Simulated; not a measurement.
## Single-point calculation of SrRu3

SrRu3 (4 atoms in the cell), computed with DFT, PBE, plane waves, PAW, no spin polarisation.

The structure was built on a prototype by a generator; it need not be a known phase.

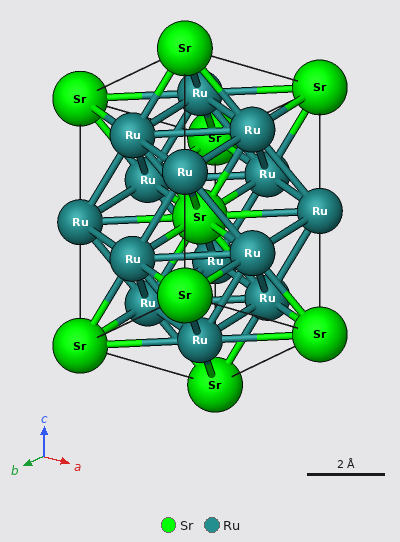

Figure 1. The structure as given in the input (ball-and-stick view of the cell 2 times as large as that of the calculation, set on its symmetry axes, seen at an oblique angle).

Input
```yaml
crystal:
  lattice:
    - [-2.2242895019, 2.2242895019, 3.4687643983]
    - [2.2242895019, -2.2242895019, 3.4687643983]
    - [2.2242895019, 2.2242895019, -3.4687643983]
  atoms:
    - { symbol: Sr, position: [0.0, 0.0, 0.0] }
    - { symbol: Ru, position: [0.5, 0.5, 0.0] }
    - { symbol: Ru, position: [0.25, 0.75, 0.5] }
    - { symbol: Ru, position: [0.75, 0.25, 0.5] }
basis:
  ecutwfc: "300 eV"
kpoints:
  mp_grid: { grid: [16, 16, 16], shift: [0.5, 0.5, 0.5] }
hamiltonian:
  xc: pbe
scf:
  occupations: { method: gaussian, width: 0.1 }
  algorithm: density_mixing
output:
  forces: true
  eigenvalues: true
  stress: true
```

Launched with:
```bash
dft run input.yaml --threads 1 --pin off --max-ram 2560MiB --backend cpu --events-out ev --progress --plain --runs-dir out
```

What the program printed
```
Warning: basis.ecutwfc = 300 eV is below the records' recommended 420 eV, and the density's cutoff is lower with it unless basis.ecutrho_ratio is high enough to keep the records' density cutoff: compare with a run at a higher cutoff
Engine: dft, x86_64-unknown-linux-gnu
Pseudopotentials: kind: paw
Pseudopotential: Sr, paw, valence charge 10, recommended cutoff 420 eV (normal), Sr.paw
Pseudopotential: Ru, paw, valence charge 16, recommended cutoff 420 eV (normal), Ru.paw
Functional definition: PBE
  parameter kappa = 0.804
  parameter beta = 0.06672455060314922
  exchange = pbe_x(kappa = kappa, mu = beta*pi^2/3)
  correlation = pbe_c(beta = beta)
Crystal: 4 atoms, lattice volume = 68.646 Å³
Basis set: ecut = 300 eV, 813 PW (Γ), exchange–correlation on 54×54×54 points (8 copies of the dense FFT grid, shifted against one another)
Bands: 35, of which v1, the nominal top of the filled ones, is band 29 counted from 1 (28 counted from 0)
Symmetry: 16 space group operations
Space group: I4/mmm (ITA 139), of the structure as read, at distance tolerance 4.1e-5 Å
k-points: 344 of 4096
Non-local potential: Sr, projectors of the file, l = 0: 3, l = 1: 2, l = 2: 2
Non-local potential: Ru, projectors of the file, l = 0: 3, l = 1: 2, l = 2: 2, l = 3: 1
PAW form: soft (Blöchl's): semilocal exchange-correlation on the pseudo side does not see the compensation charge
PAW one-centre angular grid: Sr, 110 points (default); XC on 64 Gauss nodes
PAW one-centre angular grid: Ru, 590 points (default); XC on 64 Gauss nodes
Initial density: superposition of atomic densities (neutral atoms: chi_scale 0, normalization atom), corrected by the library's trained network
Initial wavefunctions: pseudopotential atomic-orbital guess
Functional: x = pbe(κ = 0.804, μ = 0.2195149727645171), c = pbe(β = 0.06672455060314922)
SCF iter   1: F=—  HF=-21176.064896 eV  |F-HF|=—  |Δ(HF+E_count)|=         —  Δρ=1.21e-2  dr2=6.08e-2  ethr=1.77e-3  ⟨swp⟩=6.1  Hψ=50685  notcnv=0
preconditioner: auto → Kerker (q_TF=auto, 2.653 Å⁻¹)  [metal: Δε(μ)=0.001 eV  Ē_g=6.389 eV  σ=0.100 eV  W_gap=0.00  n_scr=14 (ndim 8)  ℏωp=25.4 eV  f_vac=0.000  D(μ)=8.69/eV (n_scr^D=128)]
SCF iter   2: F=—  HF=-21176.062830 eV  |F-HF|=—  |Δ(HF+E_count)|=   2.07e-3  Δρ=6.27e-3  dr2=1.45e-2  ethr=1.05e-4  ⟨swp⟩=1.1  Hψ=14894  notcnv=0
SCF iter   3: F=—  HF=-21176.061992 eV  |F-HF|=—  |Δ(HF+E_count)|=   8.37e-4  Δρ=9.08e-4  dr2=7.28e-4  ethr=2.49e-5  ⟨swp⟩=2.6  Hψ=21860  notcnv=0
SCF iter   4: F=—  HF=-21176.061880 eV  |F-HF|=—  |Δ(HF+E_count)|=   1.13e-4  Δρ=2.76e-4  dr2=6.25e-5  ethr=1.26e-6  ⟨swp⟩=2.0  Hψ=15944  notcnv=0
SCF iter   5: F=—  HF=-21176.061893 eV  |F-HF|=—  |Δ(HF+E_count)|=   1.31e-5  Δρ=7.43e-5  dr2=6.03e-6  ethr=1.08e-7  ⟨swp⟩=2.0  Hψ=15861  notcnv=0
SCF iter   6: F=—  HF=-21176.061892 eV  |F-HF|=—  |Δ(HF+E_count)|=   1.19e-6  Δρ=2.52e-5  dr2=5.26e-7  ethr=1.04e-8  ⟨swp⟩=2.0  Hψ=16174  notcnv=0
SCF iter   7: F=-21176.061891 eV  HF=-21176.061891 eV  |F-HF|=7.63e-8  |Δ(HF+E_count)|=   1.03e-7  Δρ=9.84e-6  dr2=9.74e-8  ethr=1.72e-10  ⟨swp⟩=6.6  Hψ=52008  notcnv=0
SCF 1 converged in 7 iterations: F = -21176.061891 eV  dr2 = 9.74e-8
  greatest PAW one-centre occupation: 1.003 electrons in one spin orbital (limit 2), on the Ru atom at site 3 (counted from 0), in its partial waves of l = 0
```

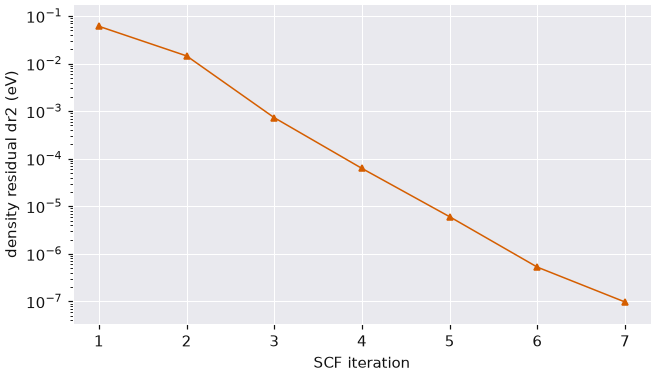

Figure 2. Convergence of the self-consistent field: density residual dr2 against the SCF iteration. The residual falls at every step.

```
SCF converged after 7 iterations
Free energy (F): -21176.061891 eV
Harris-Foulkes:  -21176.061891 eV  (|F-HF|=7.63e-8)
Internal energy: -21176.018767 eV  (E = F + TS)
E sigma→0 (E₀):  -21176.040329 eV
Entropy (-TS):   -0.043125 eV (-10.781 meV/atom)
Fermi energy:    17.695584 eV
--- Per-component energies (eV) ---
  E_band       = -392.565079
  E_kinetic    = 1799.573031
  E_local      = -5153.590929  (includes V_loc(G=0)·N_el)
  E_nonlocal   = 1233.658718
  E_hartree    = 1658.173884
  E_xc         = -744.836527
  E_vxc        = -879.390720  (∫ρ·V_xc dr)
  E_paw        = -13078.850692  (= ΣΔE_a)
  E_vpaw       = -709.143923  (= ΣTr[D̂ρ^β])
  E_aug_tail   = -0.003468  (compensation charges beyond the density's cutoff)
  E_ewald      = -6890.142785
  E_smearing   = -0.043125  (= −TS)
  E_closure    = 0.000000  (closes the sum)
  Σ components = -21176.061891   (vs F -21176.061891, Δ=0.00e0)
--- Forces (eV/Å), atoms counted from 1 ---
  atom   1  Sr     0.00000000    -0.00000000     0.00000000
  atom   2  Ru     0.00000000    -0.00000000    -0.00000000
  atom   3  Ru     0.00000000    -0.00000000    -0.00000000
  atom   4  Ru    -0.00000000     0.00000000     0.00000000
  max |Σ_I F_I| component: 4.16e-17 eV/Å
--- Stress (GPa, compression-positive) ---
       -0.170976       0.000000      -0.000000
        0.000000      -0.170976      -0.000000
       -0.000000      -0.000000      -0.553043
  P = ⅓ Tr σ = -0.2983 GPa (-2.983 kbar)
--- Band table (eV; the first three rows and the last of 344) ---
  k-point 0: bands = ["-55.0324", "-54.5658", "-54.5543", "-25.0767", "-24.9774", "-24.9751", "-24.6175", "-24.6135", "-24.5870", "-24.5256", "-24.4959", "-24.4894", "-15.9525", "1.6429", "1.6625", "1.6728", "11.9828", "13.3746", "13.5699", "14.9837", "15.0175", "15.0689", "15.4295", "15.7397", "15.8888", "16.9747", "17.0866", "17.3007", "17.4516", "17.8262", "17.8872", "18.4277", "21.8711", "21.9149", "22.2491"]
  k-point 1: bands = ["-55.0323", "-54.5657", "-54.5555", "-25.0791", "-24.9836", "-24.9754", "-24.6157", "-24.6050", "-24.5807", "-24.5268", "-24.5119", "-24.4907", "-15.9493", "1.6326", "1.6468", "1.6729", "12.2522", "13.5061", "13.7518", "14.8594", "14.9174", "14.9889", "15.5284", "15.5787", "16.0657", "16.8045", "17.1852", "17.3392", "17.4632", "17.7593", "17.8400", "18.3937", "21.2114", "21.4533", "22.1000"]
  k-point 2: bands = ["-55.0317", "-54.5654", "-54.5566", "-25.0831", "-24.9915", "-24.9724", "-24.6114", "-24.5863", "-24.5723", "-24.5394", "-24.5264", "-24.4914", "-15.9446", "1.5992", "1.6478", "1.6731", "12.6686", "13.7011", "14.0456", "14.6156", "14.8436", "14.9208", "15.2192", "15.7052", "16.2466", "16.6770", "17.2760", "17.4333", "17.4673", "17.7432", "17.7744", "18.3444", "20.5440", "20.9554", "21.9056"]
  k-point 343: bands = ["-55.0280", "-54.5681", "-54.5552", "-25.0304", "-25.0150", "-25.0144", "-24.6141", "-24.5534", "-24.5521", "-24.5457", "-24.5155", "-24.5155", "-15.9270", "1.5162", "1.7039", "1.7078", "13.2972", "13.4043", "14.2648", "14.2876", "14.7566", "14.8277", "14.8649", "15.7304", "16.6382", "16.6827", "17.3426", "17.9672", "17.9815", "18.0130", "18.3178", "18.7232", "18.7475", "20.7009", "20.9926"]
```

Summary

| quantity | value |
| --- | --- |
| outcome | converged |
| space group (tolerance 0.01 Å) | I4/mmm (139) |
| electrons treated | 58 |
| free energy | −21176.0619 eV |
| Fermi energy | 17.696 eV |
| gap on the k-point mesh | none (metallic) |
| pressure | −0.30 GPa |
| largest force (length of the vector) | under 0.001 eV/Å |
| hardware | 1 thread of Intel Xeon @ 2.50GHz (Skylake/Cascade Lake), 192 GiB of memory available, shared host |
| wall time | 33 s |
| peak memory | 0.64 GiB |

Notes

Settings chosen away from the usual ones: scf.algorithm set to density_mixing; basis.ecutwfc set to 300 eV (from 420); kpoints.mp_grid.shift set to [0.5, 0.5, 0.5]. These settings are looser than, or depart from, a standard set-up, so the numbers are not reference values for this system. Warnings of the run: the cutoff is below the recommended one.
